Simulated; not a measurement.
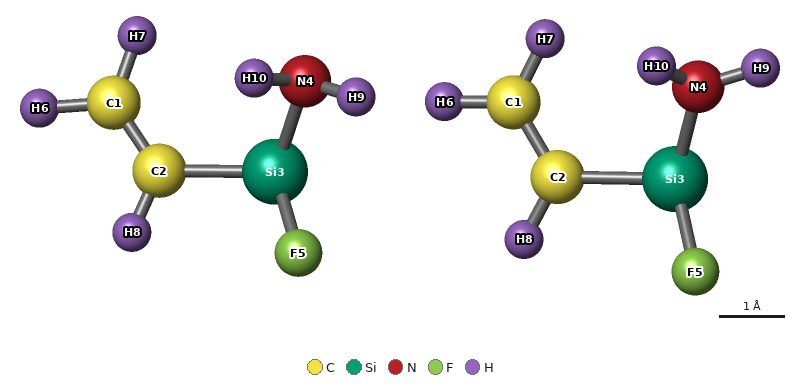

Two geometries of C2H5FNSi (multiplicity 2) (coarse preliminary run), drawn at one scale. One is the start of a relaxation, the other its converged end. A ball-and-stick model, seen from a free direction.

These are results of an electronic-structure code, UKS PBE-D4/def2-SVP, not measurements. Set-up: force threshold 0.03 eV/Å; at most 200 steps.

Question: Which geometry has the lower energy?

Answer: The right one is the relaxed one. The start comes from a force field. Over 9 accepted moves (10 points after the start) the energy falls by 63.1 kJ/mol. The largest force component goes from 4.4 to 0.021 eV/Å. The line search rejected the trial step at point 5 of the run, counted from 0. The largest move after the best rigid fit is that of H9, 0.54 Å. By element the largest moves are H 0.54 Å, F 0.29 Å, Si 0.18 Å, N 0.17 Å, C 0.10 Å. Some distances before and after: N4–H10 1.088 → 1.025 Å, C2–H8 1.044 → 1.106 Å, C2–Si3 1.803 → 1.864 Å, Si3–F5 1.597 → 1.657 Å. Bond angles that change, for instance: Si3–N4–H10 102.7° → 120.3°, Si3–N4–H9 109.4° → 121.7°, H9–N4–H10 99.4° → 111.7°.

Cost: a run of the calculation behind this (10 atoms in its input) needed 17 s on 4 threads of Arm Neoverse V2. Command: `dft run in.yaml --threads 4 --pin off --events-out ev --progress --plain --max-ram 10444MiB`. The host was shared, so the time is rough. The program was a development build.
